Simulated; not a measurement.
## Stack of Sc2CF2 MXene under Ta2CO2 MXene, upper layer turned by 180° in a perpendicular field

Wanted: the out-of-plane response of the stack of Sc2CF2 MXene under Ta2CO2 MXene, upper layer turned by 180°. A positive field points along +c.

Main program and level: unnamed code; plane-wave DFT, PBE-D3(BJ), built-in PAW.

### Step 1. The starting structure

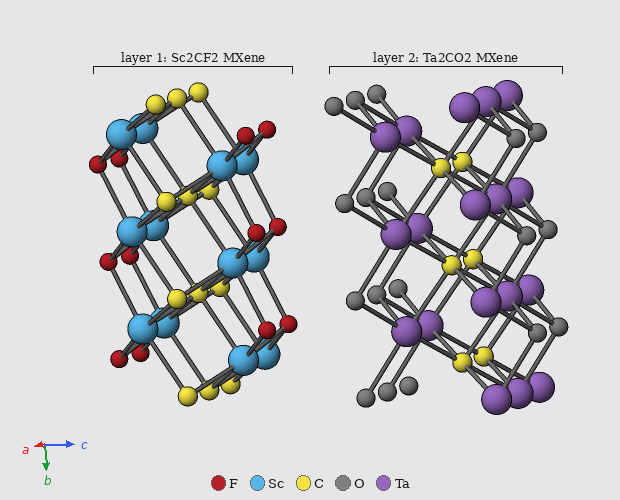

The starting structure, seen from the side, with the c axis across the page (fluorine red, scandium blue, carbon yellow, oxygen grey, tantalum purple). 2×3×1 cells are drawn. Bonds to atoms that aren't drawn are left out. Some periodic images of atoms are drawn too.

The cell holds 10 atoms: 2 F, 2 Sc, 2 C, 2 O and 2 Ta. Its edges and angles: a = 3.226 Å, b = 3.226 Å, c = 55.235 Å, α = 90.0°, β = 90.0°, γ = 120.0°. Regions: layer 1: Sc2CF2 MXene, 5 atoms (2 F, 2 Sc and 1 C); layer 2: Ta2CO2 MXene, 5 atoms (2 O, 2 Ta and 1 C). Vacuum lies along c.

Structure file:

```cif
data_structure
_symmetry_space_group_name_H-M 'P 1'
_symmetry_Int_Tables_number 1
_cell_length_a 3.2261
_cell_length_b 3.2261
_cell_length_c 55.2354
_cell_angle_alpha 90.000
_cell_angle_beta 90.000
_cell_angle_gamma 120.000
_cell_volume 497.85
loop_
_atom_site_label
_atom_site_type_symbol
_atom_site_fract_x
_atom_site_fract_y
_atom_site_fract_z
_atom_site_occupancy
F1 F 0.33333 0.66667 0.39015 1
Sc2 Sc 0.66667 0.33333 0.40771 1
C3 C 0.00000 0.00000 0.43075 1
Sc4 Sc 0.33333 0.66667 0.45380 1
F5 F 0.66667 0.33333 0.47136 1
O6 O 0.00000 0.00000 0.52205 1
Ta7 Ta 0.66667 0.33333 0.54291 1
C8 C 0.33333 0.66667 0.56595 1
Ta9 Ta 0.00000 0.00000 0.58900 1
O10 O 0.66667 0.33333 0.60985 1
```

### Step 2. Relaxing the slab

The starting cell is a guess, so the in-plane lattice and the atoms are relaxed first, with the slab cut off from its images along the normal.

input.yaml

```yaml
crystal:
  lattice:
    - [3.22608, 0.0, 0.0]
    - [-1.61304, 2.7938672346, 0.0]
    - [0.0, 0.0, 55.2354256482]
  atoms:
    - { symbol: F, position: [0.3333333333, 0.6666666667, 0.3901481657] }
    - { symbol: Sc, position: [0.6666666667, 0.3333333333, 0.4077084504] }
    - { symbol: C, position: [0.0, 0.0, 0.4307539] }
    - { symbol: Sc, position: [0.3333333333, 0.6666666667, 0.4537993496] }
    - { symbol: F, position: [0.6666666667, 0.3333333333, 0.4713596343] }
    - { symbol: O, position: [0.0, 0.0, 0.5220517393] }
    - { symbol: Ta, position: [0.6666666667, 0.3333333333, 0.5429063372] }
    - { symbol: C, position: [0.3333333333, 0.6666666667, 0.5659517868] }
    - { symbol: Ta, position: [0.0, 0.0, 0.5889972364] }
    - { symbol: O, position: [0.6666666667, 0.3333333333, 0.6098518343] }
  periodic: [true, true, false]
kpoints:
  mp_grid: { grid: [12, 12, 1] }
hamiltonian:
  xc: pbe
  dispersion: d3bj
scf:
  occupations: { method: fermi_dirac, width: 0.05 }
  convergence: { dr2_threshold: 1.0e-09 }
relax:
  f_tol: 0.004
  max_steps: 90
  cell: {}
output:
  write_potential: true
  write_density: true
  volumetric_format: npy
```

Launch:

```console
$ dft run input.yaml --threads 4 --pin off --max-ram 6144MiB --backend cpu --events-out ev --progress --plain --runs-dir out
```

Numbers of over 12 decimals in the logs are rounded to 6 here.

What it wrote:

```text
Warning: relax.cell: scf.convergence.dr2_threshold = 1e-9 eV is looser than the 2.04091183797e-10 eV advised for a relaxation that steers and ends on the stress (1e-10 eV for each atom of the cell: 10, times the square of relax.cell.stress_2d_tol = 0.05 N/m over 22.1 Å (the atoms' height at the walk's start and 5 Å past either face), 2.259e-2 GPa, over a crystal's default 0.05). What an SCF threshold leaves in a stress goes as its square root, and in the free energy as the threshold itself, and one threshold admits the most on a small cell: [figures from the program's tests cut] Set scf.convergence.dr2_threshold to 2.04091183797e-10 eV or tighter. [rest of the remark cut]
Engine: dft, aarch64-unknown-linux-gnu
Pseudopotentials: kind: paw
Pseudopotential: F, paw, valence charge 7, recommended cutoff 420 eV (normal), F.paw
Pseudopotential: Sc, paw, valence charge 11, recommended cutoff 420 eV (normal), Sc.paw
Pseudopotential: C, paw, valence charge 4, recommended cutoff 420 eV (normal), C.paw
Pseudopotential: O, paw, valence charge 6, recommended cutoff 420 eV (normal), O.paw
Pseudopotential: Ta, paw, valence charge 13, recommended cutoff 420 eV (normal), Ta.paw
Functional definition: PBE
  parameter kappa = 0.804
  parameter beta = 0.066725
  exchange = pbe_x(kappa = kappa, mu = beta*pi^2/3)
  correlation = pbe_c(beta = beta)
Crystal: 10 atoms, lattice volume = 497.850 Å³
Basis set: ecut = 420 eV, 9917 PW (Γ), exchange–correlation on 48×48×750 points (8 copies of the dense FFT grid, shifted against one another)
Bands: 51, of which v1, the nominal top of the filled ones, is band 41 counted from 1 (40 counted from 0)
Symmetry: 6 space group operations
Space group: P3m1 (ITA 156), of the structure as read, at distance tolerance 7.9e-5 Å
k-points: 19 of 144 (time reversal used)
Non-local potential: F, projectors of the file, l = 0: 2, l = 1: 2, l = 2: 1
Non-local potential: Sc, projectors of the file, l = 0: 3, l = 1: 2, l = 2: 3, l = 3: 1
Non-local potential: C, projectors of the file, l = 0: 2, l = 1: 2, l = 2: 1
Non-local potential: O, projectors of the file, l = 0: 2, l = 1: 2, l = 2: 1
Non-local potential: Ta, projectors of the file, l = 0: 3, l = 1: 2, l = 2: 2, l = 3: 1
PAW form: soft (Blöchl's): semilocal exchange-correlation on the pseudo side does not see the compensation charge
PAW one-centre angular grid: F, 110 points (default); XC on 64 Gauss nodes
PAW one-centre angular grid: Sc, 590 points (default); XC on 64 Gauss nodes
PAW one-centre angular grid: C, 110 points (default); XC on 64 Gauss nodes
PAW one-centre angular grid: O, 110 points (default); XC on 64 Gauss nodes
PAW one-centre angular grid: Ta, 590 points (default); XC on 64 Gauss nodes
Initial density: superposition of atomic densities (neutral atoms: chi_scale 0, normalization atom), corrected by the library's trained network
Initial wavefunctions: pseudopotential atomic-orbital guess
Functional: x = pbe(κ = 0.804, μ = 0.219515), c = pbe(β = 0.066725)
SCF iter   1: F=—  HF=-27401.358377 eV  |F-HF|=—  |Δ(HF+E_count)|=         —  Δρ=2.54e-3  dr2=2.18e-1  ethr=1.77e-3  ⟨swp⟩=11.9  Hψ=6178  notcnv=0  defer=13
preconditioner: auto → LDOS  [metal: Δε(μ)=0.094 eV  Ē_g=8.986 eV  σ=0.050 eV  W_gap=0.43  n_scr=34 (ndim 8)  ℏωp=11.3 eV  f_vac=0.733  D(μ)=1.20/eV (n_scr^D=10)  β→1.0]
SCF iter   2: F=—  HF=-27401.879089 eV  |F-HF|=—  |Δ(HF+E_count)|=   5.21e-1  Δρ=1.22e-2  dr2=4.28e1  ethr=2.65e-4  ⟨swp⟩=3.8  Hψ=2169  notcnv=0  defer=52  recentre
SCF iter   3: F=—  HF=-27401.357384 eV  |F-HF|=—  |Δ(HF+E_count)|=   5.22e-1  Δρ=2.02e-3  dr2=1.92e-1  ethr=2.65e-4  ⟨swp⟩=3.8  Hψ=2283  notcnv=0  defer=37
SCF iter   4: F=—  HF=-27401.351607 eV  |F-HF|=—  |Δ(HF+E_count)|=   5.78e-3  Δρ=1.56e-3  dr2=1.08e-1  ethr=2.34e-4  ⟨swp⟩=1.9  Hψ=1218  notcnv=0  defer=42
SCF iter   5: F=—  HF=-27401.348102 eV  |F-HF|=—  |Δ(HF+E_count)|=   3.50e-3  Δρ=5.64e-4  dr2=1.51e-2  ethr=1.31e-4  ⟨swp⟩=2.8  Hψ=1252  notcnv=0  defer=42
SCF iter   6: F=—  HF=-27401.348501 eV  |F-HF|=—  |Δ(HF+E_count)|=   3.99e-4  Δρ=3.35e-4  dr2=1.34e-2  ethr=1.85e-5  ⟨swp⟩=2.2  Hψ=1462  notcnv=0  defer=47
SCF iter   7: F=—  HF=-27401.348403 eV  |F-HF|=—  |Δ(HF+E_count)|=   9.81e-5  Δρ=1.86e-4  dr2=5.13e-3  ethr=1.64e-5  ⟨swp⟩=1.4  Hψ=961  notcnv=0  defer=47
SCF iter   8: F=—  HF=-27401.348398 eV  |F-HF|=—  |Δ(HF+E_count)|=   5.22e-6  Δρ=1.43e-4  dr2=3.73e-3  ethr=6.26e-6  ⟨swp⟩=1.6  Hψ=1071  notcnv=0  defer=47
SCF iter   9: F=—  HF=-27401.348325 eV  |F-HF|=—  |Δ(HF+E_count)|=   7.24e-5  Δρ=5.66e-5  dr2=5.36e-4  ethr=4.54e-6  ⟨swp⟩=1.4  Hψ=966  notcnv=0  defer=47
SCF iter  10: F=—  HF=-27401.348313 eV  |F-HF|=—  |Δ(HF+E_count)|=   1.21e-5  Δρ=1.99e-5  dr2=1.96e-5  ethr=6.54e-7  ⟨swp⟩=1.9  Hψ=1137  notcnv=0  defer=47
SCF iter  11: F=—  HF=-27401.348305 eV  |F-HF|=—  |Δ(HF+E_count)|=   8.22e-6  Δρ=2.46e-5  dr2=3.09e-5  ethr=2.39e-8  ⟨swp⟩=3.1  Hψ=1872  notcnv=0  defer=47
SCF iter  12: F=—  HF=-27401.348312 eV  |F-HF|=—  |Δ(HF+E_count)|=   6.75e-6  Δρ=4.49e-5  dr2=1.72e-5  ethr=2.39e-8  ⟨swp⟩=2.8  Hψ=1748  notcnv=0  defer=47
SCF iter  13: F=—  HF=-27401.348305 eV  |F-HF|=—  |Δ(HF+E_count)|=   6.61e-6  Δρ=2.08e-5  dr2=3.40e-6  ethr=2.10e-8  ⟨swp⟩=2.5  Hψ=1602  notcnv=0  defer=47
SCF iter  14: F=—  HF=-27401.347976 eV  |F-HF|=—  |Δ(HF+E_count)|=   3.29e-4  Δρ=5.81e-6  dr2=3.30e-7  ethr=4.15e-9  ⟨swp⟩=3.1  Hψ=1665  notcnv=0  defer=47
SCF iter  15: F=—  HF=-27401.347976 eV  |F-HF|=—  |Δ(HF+E_count)|=   4.53e-8  Δρ=1.08e-6  dr2=8.03e-9  ethr=4.02e-10  ⟨swp⟩=3.3  Hψ=2091  notcnv=0  defer=47
SCF iter  16: F=—  HF=-27401.347976 eV  |F-HF|=—  |Δ(HF+E_count)|=   2.02e-8  Δρ=1.12e-6  dr2=1.01e-8  ethr=9.79e-12  ⟨swp⟩=3.7  Hψ=2238  notcnv=0  defer=47
SCF iter  17: F=—  HF=-27401.347976 eV  |F-HF|=—  |Δ(HF+E_count)|=  4.69e-10  Δρ=5.24e-7  dr2=1.33e-9  ethr=9.79e-12  ⟨swp⟩=3.1  Hψ=1768  notcnv=0  defer=47
SCF iter  18: F=—  HF=-27401.347976 eV  |F-HF|=—  |Δ(HF+E_count)|=  1.96e-10  Δρ=4.63e-7  dr2=1.61e-9  ethr=1.22e-12  ⟨swp⟩=13.9  Hψ=8273  notcnv=0
SCF iter  19: F=-27401.347976 eV  HF=-27401.347976 eV  |F-HF|=3.60e-10  |Δ(HF+E_count)|=  3.27e-11  Δρ=2.00e-7  dr2=2.98e-10  ethr=1.22e-12  ⟨swp⟩=9.5  Hψ=7016  notcnv=0
SCF 1 converged in 19 iterations: F = -27401.347976 eV  dr2 = 2.98e-10
  greatest PAW one-centre occupation: 0.999 electrons in one spin orbital (limit 2), on the Ta atom at site 8 (counted from 0), in its partial waves of l = 0
[...]
relax step   5: F+E_penalty+E_count = -27402.05293865 eV  Δ(F+E_penalty+E_count) = -6.050e-3 eV  max|allowed force component| = 7.801e-2 eV/Å  Δτ_max = 0.0485 Å  P = -0.172 N/m  Ω = 481.016 Å³  energy of the carried Pulay correction = +1.298e-2 eV  fix = [c, alpha, beta]  reactions: c -0.000 N/m  (11 SCF iters, accepted)
[...]
relax step   6: F+E_penalty+E_count = -27402.05324001 eV  Δ(F+E_penalty+E_count) = -3.014e-4 eV  max|allowed force component| = 2.201e-2 eV/Å  Δτ_max = 0.0031 Å  P = -0.000 N/m  Ω = 480.885 Å³  energy of the carried Pulay correction = +1.308e-2 eV  fix = [c, alpha, beta]  reactions: c -0.000 N/m  (8 SCF iters, accepted)
[...]
relax step   7: F+E_penalty+E_count = -27402.05323539 eV  Δ(F+E_penalty+E_count) = +4.622e-6 eV  max|allowed force component| = 2.256e-3 eV/Å  Δτ_max = 0.0006 Å  P = +0.002 N/m  Ω = 480.908 Å³  energy of the carried Pulay correction = +1.307e-2 eV  fix = [c, alpha, beta]  reactions: c +0.000 N/m  (8 SCF iters, accepted)
[...]
relax step   8: F+E_penalty+E_count = -27402.04258272 eV  Δ(F+E_penalty+E_count) = +1.065e-2 eV  max|allowed force component| = 2.032e-3 eV/Å  Δτ_max = 0.0000 Å  P = -0.261 N/m  Ω = 480.908 Å³  fix = [c, alpha, beta]  reactions: c -0.000 N/m  stress off target by 2.61e-1 N/m on what of the cell is left free  SCF on the basis re-selected at this cell (its energy is not comparable with the rows above)  (7 SCF iters)
[...]
relax step   9: F+E_penalty+E_count = -27402.04296428 eV  Δ(F+E_penalty+E_count) = -3.816e-4 eV  max|allowed force component| = 1.143e-3 eV/Å  Δτ_max = 0.0014 Å  P = -0.005 N/m  Ω = 480.508 Å³  energy of the carried Pulay correction = +3.205e-4 eV  fix = [c, alpha, beta]  reactions: c -0.000 N/m  (7 SCF iters, accepted)
iter 1 solved again at ethr=8.49e-8 eV; its pass at ethr=3.10e-3 eV (dr2=6.96e-5 eV) is discarded
SCF iter   1: F=—  HF=-27402.042973 eV  |F-HF|=—  |Δ(HF+E_count)|=         —  Δρ=3.54e-6  dr2=1.15e-8  ethr=8.49e-8  ⟨swp⟩=7.7  Hψ=11279  notcnv=0
eigensolver tolerance schedule: the retry pair's looser diagonalisation over-reported the residual by 6053.23 of it (diagonalisation noise at 0.20 of the residual, at the tolerance the schedule requests for it); recorded, not acted on — ethr = c·dr2/N_el stays at c = 1.0e-1
preconditioner: auto → LDOS  [insulator: Δε(μ)=0.122 eV  Ē_g=9.229 eV  σ=0.050 eV  W_gap=0.54  n_scr=34 (ndim 8)  ℏωp=11.5 eV  f_vac=0.738  D(μ)=1.16/eV (n_scr^D=10)  ε∞_Penn≈2.5  β→1.0]
SCF iter   2: F=—  HF=-27402.042687 eV  |F-HF|=—  |Δ(HF+E_count)|=   2.86e-4  Δρ=3.17e-6  dr2=2.80e-8  ethr=1.40e-11  ⟨swp⟩=7.2  Hψ=4329  notcnv=0
SCF iter   3: F=—  HF=-27402.042687 eV  |F-HF|=—  |Δ(HF+E_count)|=   6.55e-9  Δρ=9.82e-7  dr2=4.90e-9  ethr=1.40e-11  ⟨swp⟩=3.3  Hψ=1845  notcnv=0
SCF iter   4: F=—  HF=-27402.042687 eV  |F-HF|=—  |Δ(HF+E_count)|=  4.18e-10  Δρ=3.60e-7  dr2=2.67e-9  ethr=5.98e-12  ⟨swp⟩=3.2  Hψ=1895  notcnv=0
SCF iter   5: F=-27402.042687 eV  HF=-27402.042687 eV  |F-HF|=8.59e-10  |Δ(HF+E_count)|=  9.46e-11  Δρ=2.83e-7  dr2=7.07e-10  ethr=1.22e-12  ⟨swp⟩=18.1  Hψ=8909  notcnv=0
SCF 10 converged in 5 iterations: F = -27402.042687 eV  dr2 = 7.07e-10
relax step  10: F+E_penalty+E_count = -27402.04268658 eV  Δ(F+E_penalty+E_count) = +2.777e-4 eV  max|allowed force component| = 1.138e-3 eV/Å  Δτ_max = 0.0000 Å  P = -0.009 N/m  Ω = 480.508 Å³  fix = [c, alpha, beta]  reactions: c -0.000 N/m  stress off target by 9.09e-3 N/m on what of the cell is left free  SCF on the basis re-selected at this cell (its energy is not comparable with the rows above)  (5 SCF iters)
basis re-selected at this cell: Δ(F+E_penalty+E_count) = +2.777e-4 eV, ΔP = -0.005 N/m vs the last step (what re-selecting the basis moved, of the pressure what is left beyond the Pulay correction that the steps carried, after the strain that the cell walked since its last selection, with what the two solves' SCF thresholds leave and, on support functions, any second-order correction that the steps lacked; it is no m [...]
WARN: The output density's exchange-correlation potential varies sharply where the density is thin. Do not read a vacuum level from v_tot or v_xc, or from such a field of the output density. On a cell that repeats whose density bears no net charge and no dipole along the vacuum's axis use v_es (v_loc + v_h of the components); under efield.dipole_correction with no amplitude use v_es + v_field, which holds any externa [...]
SCF converged after 5 iterations
Free energy (F): -27402.042687 eV
Harris-Foulkes:  -27402.042687 eV  (|F-HF|=8.59e-10)
Internal energy: -27402.033018 eV  (E = F + TS)
E sigma→0 (E₀):  -27402.037853 eV
Entropy (-TS):   -0.009668 eV (-0.967 meV/atom)
Fermi energy:    -5.182384 eV
--- Per-component energies (eV) ---
  E_band       = -2045.508281
  E_kinetic    = 2203.212290
  E_local      = -653447.958916  (includes V_loc(G=0)·N_el)
  E_nonlocal   = 485.536143
  E_hartree    = 325286.051159
  E_xc         = -1054.803030
  E_vxc        = -1186.271546  (∫ρ·V_xc dr)
  E_paw        = -19617.859252  (= ΣΔE_a)
  E_vpaw       = -672.133479  (= ΣTr[D̂ρ^β])
  E_aug_tail   = 0.009446  (compensation charges beyond the density's cutoff)
  E_ewald      = 318746.115616
  E_disp       = -2.336473  (pairwise vdW)
  E_smearing   = -0.009668  (= −TS)
  E_closure    = -0.000000  (closes the sum)
  Σ components = -27402.042687   (vs F -27402.042687, Δ=0.00e0)
--- Forces (eV/Å), atoms counted from 1 ---
  atom   1  F      0.00000000     0.00000000     0.00025261
  atom   2  Sc    -0.00000000    -0.00000000    -0.00044105
  atom   3  C      0.00000000     0.00000000     0.00026313
  atom   4  Sc     0.00000000     0.00000000    -0.00113581
  atom   5  F     -0.00000000    -0.00000000     0.00104596
  atom   6  O     -0.00000000    -0.00000000    -0.00062965
  atom   7  Ta    -0.00000000    -0.00000000    -0.00000544
  atom   8  C      0.00000000     0.00000000     0.00063412
  atom   9  Ta     0.00000000     0.00000000    -0.00039598
  atom  10  O      0.00000000     0.00000000     0.00043027
  max |Σ_I F_I| component: 1.82e-5 eV/Å
--- 2D stress c σ (N/m, compression-positive) ---
       -0.009091       0.000000      -0.000000
        0.000000      -0.009091       0.000000
       -0.000000       0.000000      -0.000000
  P = ½ c Tr σ = -0.0091 N/m
--- Band table (eV; the first three rows and the last of 19) ---
  k-point 0: bands = [... 37 lower, -7.0309, -5.8552, -5.8552, -5.2705, -5.2705, -4.8601, -3.4561, -3.4561, ... 6 higher]
  k-point 1: bands = [... 37 lower, -6.9782, -5.7652, -5.5479, -5.4663, -5.3220, -4.7519, -3.3617, -3.3606, ... 6 higher]
  k-point 2: bands = [... 37 lower, -6.8608, -6.1698, -6.0214, -5.4382, -4.8333, -4.2751, -3.2320, -3.1957, ... 6 higher]
  k-point 18: bands = [... 37 lower, -7.2952, -7.2878, -6.5632, -4.6638, -4.1417, -4.1380, -2.4331, -2.1224, ... 6 higher]
  the weakly bound empty levels are not read free of the cell's end (no_gap_told)
--- Relaxed structure (8 steps of the walk, 8 accepted, 2 SCFs on fresh bases) ---
  F+E_penalty+E_count = -27402.04268658 eV   max|allowed force component| = 1.138e-3 eV/Å   (the final SCF, on the basis selected at the relaxed cell)
  cell:  # Å, volume = 480.5080 Å³
    - [3.169393, 0, 0]
    - [-1.584697, 2.744775, 0]
    - [0, 0, 55.2354256482]
  atoms:
    - { symbol: F, position: [0.333333, 0.666667, 0.389641] }
    - { symbol: Sc, position: [0.666667, 0.333333, 0.410977] }
    - { symbol: C, position: [-1.563189239041256e-17, -2.2204460492583913e-17, 0.434118] }
    - { symbol: Sc, position: [0.333333, 0.666667, 0.457334] }
    - { symbol: F, position: [0.666667, 0.333333, 0.478268] }
    - { symbol: O, position: [-1.8306135822155527e-17, -2.22044604925839e-17, 0.521195] }
    - { symbol: Ta, position: [0.666667, 0.333333, 0.540352] }
    - { symbol: C, position: [0.333333, 0.666667, 0.562619] }
    - { symbol: Ta, position: [-2.0352345979547362e-17, -2.2204460492583922e-17, 0.584912] }
    - { symbol: O, position: [0.666667, 0.333333, 0.604111] }
```

It took 2.4 min on 4 threads of Arm Neoverse V2, shared host; peak memory 1.2 GiB; 9.6 min of CPU time.

Step by step:

| step | energy less that of the first step (eV) | largest force component (eV/Å) | volume (Å³) |
| --- | --- | --- | --- |
| 1 | 0.0000 | 1.7796 | 497.85 |
| 2 | -0.5874 | 1.3623 | 482.81 |
| 3 | -0.6485 | 0.4462 | 469.92 |
| 4 | -0.6989 | 0.3555 | 480.31 |
| 5 | -0.7050 | 0.0780 | 481.02 |
| 6 | -0.7053 | 0.0220 | 480.89 |
| 7 | -0.7053 | 0.0023 | 480.91 |
| 8* | -0.6946 | 0.0020 | 480.91 |
| 9 | -0.6950 | 0.0011 | 480.51 |
| 10* | -0.6947 | 0.0011 | 480.51 |

Relaxation steps marked * repeat the geometry before them on a plane-wave basis chosen anew for their cell, so energy and pressure can jump there.

Forces are held to the 6 operations that the run works with; a distortion that breaks them can't arise in this run.

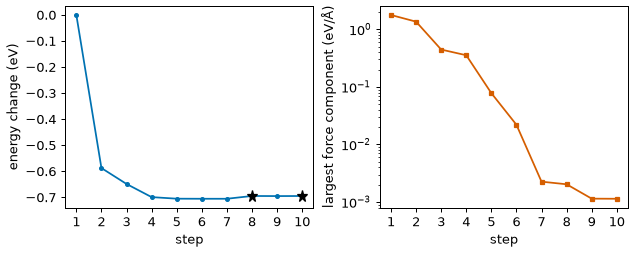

Energy and largest force along the relaxation. Stars mark steps on a basis chosen anew.

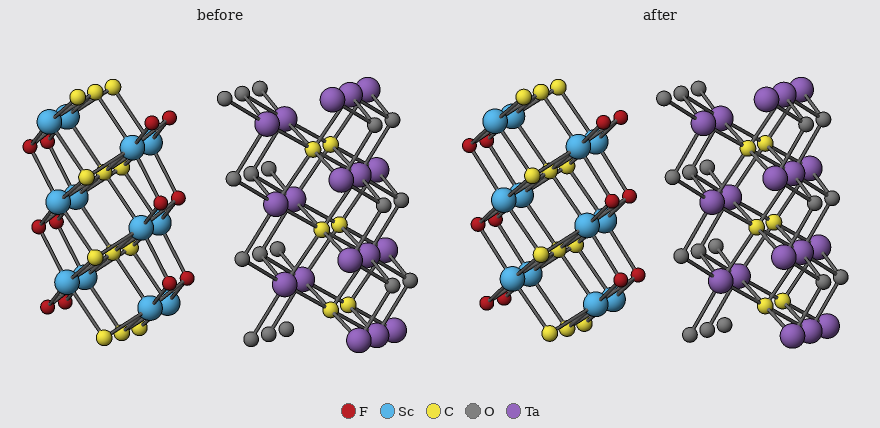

The structure before and after the relaxation, drawn at the same scale. Bonds to atoms that aren't drawn are left out.

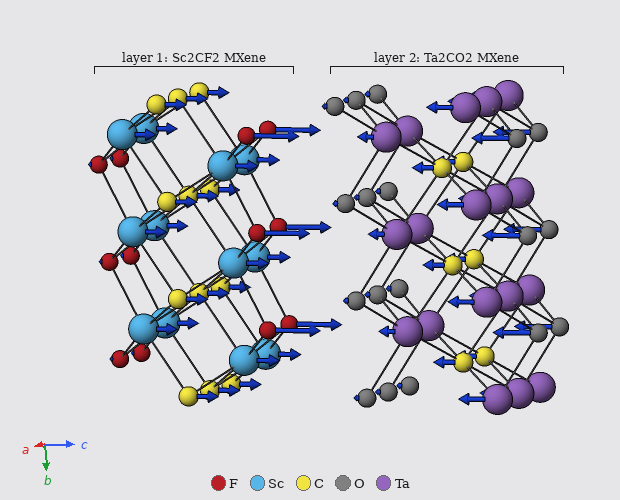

Displacements in the relaxation, exaggerated, measured against the changing cell; the longest in the cell stands for 0.38 Å. Bonds to atoms that aren't drawn are left out. 2×3×1 cells are drawn. Some periodic images of atoms are drawn too.

| cell as run | before | after | change |
| --- | --- | --- | --- |
| a (Å) | 3.226 | 3.169 | -1.8 % |
| b (Å) | 3.226 | 3.169 | -1.8 % |

The atoms that moved most (Å, along periodic axes as changes of fractional coordinates times the final cell, across vacuum about the mean position):

| atom | dx | dy | dz | length |
| --- | --- | --- | --- | --- |
| F5 | 0.000 | 0.000 | 0.382 | 0.382 |
| O10 | 0.000 | 0.000 | -0.317 | 0.317 |
| Ta9 | 0.000 | 0.000 | -0.226 | 0.226 |
| Sc4 | 0.000 | 0.000 | 0.195 | 0.195 |
| C3 | 0.000 | 0.000 | 0.186 | 0.186 |
| C8 | 0.000 | 0.000 | -0.184 | 0.184 |
| Sc2 | 0.000 | 0.000 | 0.181 | 0.181 |
| Ta7 | 0.000 | 0.000 | -0.141 | 0.141 |

Numbers from this step:

* energy at zero smearing: -27402.0379 eV

The lattice constant a goes from 3.226 to 3.169 Å.

(Part 1 of 4 ends here.)

[Logs are printed without paths, hosts, clocks, repeated set-up lines and the standing remarks that a program may print on its own settings, such as how far it seeks lower states.]

[Hosts, paths, dates, database ids (printed as entryN), source tags and the programs' standing remarks are cut or masked in the printed files.]

[Maps of the electrostatic potential energy from the program leave out the sawtooth potential of an applied field or a dipole correction, so their vacuum need not be flat; planar profiles and work functions include it.]
